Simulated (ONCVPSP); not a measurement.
## Pseudopotential generation for Sn

- system: tin (Sn, Z = 50), core [Kr] 4d10, reference valence 5s2 5p1 (an ion of charge +1), valence charge 4.
- method: ONCV potential, PBE, scalar-relativistic, made with ONCVPSP 4.0.1

## Input
```
# ATOM AND REFERENCE CONFIGURATION
# atsym  z   nc   nv     iexc    psfile
  Sn 50.00    9    2        4      upf
#
#   n    l    f
    1    0    2.00
    2    0    2.00
    2    1    6.00
    3    0    2.00
    3    1    6.00
    3    2   10.00
    4    0    2.00
    4    1    6.00
    4    2   10.00
    5    0    2.00
    5    1    1.00
#
# PSEUDOPOTENTIAL AND OPTIMIZATION
# lmax
    2
#
#   l,   rc,      ep,       ncon, nbas, qcut
    0    1.85    0.00    4    8    2.90
    1    2.40    0.00    3    7    3.60
    2    2.05    0.03    5    8    4.30
#
# LOCAL POTENTIAL
# lloc, lpopt,  rc(5),   dvloc0
    4    2    1.35    0.00
#
# VANDERBILT-KLEINMAN-BYLANDER PROJECTORs
# l, nproj, debl
    0    2    0.40
    1    2    1.00
    2    2    2.20
#
# MODEL CORE CHARGE
# icmod, fcfact, rcfact
    0    0.00    0.00
#
# LOG DERIVATIVE ANALYSIS
# epsh1, epsh2, depsh
   -2.00    5.00    0.02
#
# OUTPUT GRID
# rlmax, drl
    6.00    0.01
#
# TEST CONFIGURATIONS
# ncnf
    4
# nvcnf
#   n    l    f
    2
    5    0    2.00
    5    1    2.00
#
    2
    5    0    2.00
    5    1    0.00
#
    2
    5    0    1.00
    5    1    0.00
#
    2
    5    0    2.00
    5    1    1.50
#
```

Hardware: 1 CPU thread, shared host.

Command:
```bash
oncvpsp.x < Sn.dat > Sn.out
```

## Output (extracts)
```
ONCVPSP  (Optimized Norm-Conservinng Vanderbilt PSeudopotential)
scalar-relativistic version 4.0.1

#   n    l    f        energy (Ha)
    1    0    2.00    -1.0665507E+03
    2    0    2.00    -1.6126054E+02
    2    1    6.00    -1.4479126E+02
    3    0    2.00    -3.1356500E+01
    3    1    6.00    -2.5974974E+01
    3    2   10.00    -1.7692133E+01
    4    0    2.00    -5.2154619E+00
    4    1    6.00    -3.5900451E+00
    4    2   10.00    -1.2423470E+00
    5    0    2.00    -6.5457098E-01
    5    1    1.00    -3.7688501E-01

Reference configufation results
  iterations    25
  all-electron total energy (Ha)   -6.17694963D+03

Begin loop to  construct optimized pseudo wave functions
and semi-local pseudopoentials for all angular momenta

WARNING wellstate: negative energy specified for n= 6 l=  0
WARNING scattering state with energy  0.25000000
WARNING will be used for the first projector

   Wellstate for l =  0  n =  6
     eigenvalue =   0.2500
     asymptotic potential =   0.7500
     half-point radius =  4.1874

Calculating optimized projector #   1

 for l=   0

    Fraction of norm inside rc  0.299677
    Optimizing pswf for qcut=   2.91 a_B^-1,  ecut=   4.24 Ha
    Residual kinetic energy error=  8.71D-03 Ha

    Energy error per electron        Cutoff
         Ha          eV             Ha
         0.01000     0.27211        4.08
         0.00100     0.02721       12.32
         0.00010     0.00272       40.95
         0.00001     0.00027       49.23

Calculating optimized projector #   2

 for l=   0

    Fraction of norm inside rc  0.134814
    Optimizing pswf for qcut=   2.91 a_B^-1,  ecut=   4.24 Ha
    Residual kinetic energy error=  1.25D-02 Ha

    Energy error per electron        Cutoff
         Ha          eV             Ha
         0.01000     0.27211        4.46
         0.00100     0.02721       30.01
         0.00010     0.00272       65.29
         0.00001     0.00027       75.36

   Wellstate for l =  1  n =  6
     eigenvalue =   0.6231
     asymptotic potential =   1.1231
     half-point radius =  3.9601

Calculating optimized projector #   1

 for l=   1

    Fraction of norm inside rc  0.350655
    Optimizing pswf for qcut=   3.59 a_B^-1,  ecut=   6.46 Ha
    Residual kinetic energy error=  1.35D-04 Ha

    Energy error per electron        Cutoff
         Ha          eV             Ha
         0.01000     0.27211        1.61
         0.00100     0.02721        4.82
         0.00010     0.00272        7.49
         0.00001     0.00027       27.41

Calculating optimized projector #   2

 for l=   1

    Fraction of norm inside rc  0.239296
    Optimizing pswf for qcut=   3.59 a_B^-1,  ecut=   6.46 Ha
    Residual kinetic energy error=  4.48D-04 Ha

    Energy error per electron        Cutoff
         Ha          eV             Ha
         0.01000     0.27211        4.24
         0.00100     0.02721        5.94
         0.00010     0.00272       10.42
         0.00001     0.00027       31.80

   Wellstate for l =  2  n =  5
     eigenvalue =   0.0300
     asymptotic potential =   0.5300
     half-point radius =  4.9694

   Wellstate for l =  2  n =  7
     eigenvalue =   2.2300
     asymptotic potential =   2.7300
     half-point radius =  4.3293

Calculating optimized projector #   1

 for l=   2

    Fraction of norm inside rc  0.072046
    Optimizing pswf for qcut=   4.30 a_B^-1,  ecut=   9.25 Ha
    Residual kinetic energy error=  6.71D-02 Ha
 ERROR pspot:  first pseudo wave function has node,          program will stop
 ERROR pspot: try changing psp parameters for this l
```

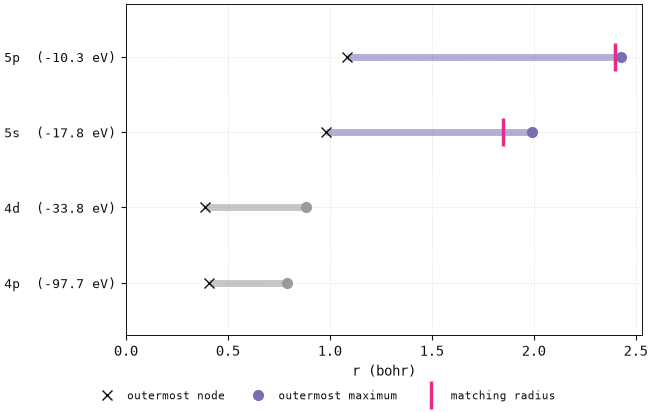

Figure 1. Outer shells of the all-electron reference atom: each bar runs from the outermost node (or the nucleus) to the outermost maximum of u(r); the tick is the radius chosen for the pseudo-wave. Shells without a tick have no pseudo-wave of their own. Levels, nodes and maxima are from ld1.x, scalar-relativistic.

- Radii against the shells: 5s: 1.85 bohr, between node and maximum; 5p: 2.40 bohr, between node and maximum.

## Outcome

```
 quantity                value
  outcome  ended with an error
wall time                1.5 s
```

## Diagnosis

The generator stopped with the message “ERROR pspot: first pseudo wave function has node, program will stop”. In words: the optimised pseudo-wave of the first projector has a node, so the radial equation cannot be inverted for a potential. It was at work on the d channel when it stopped.
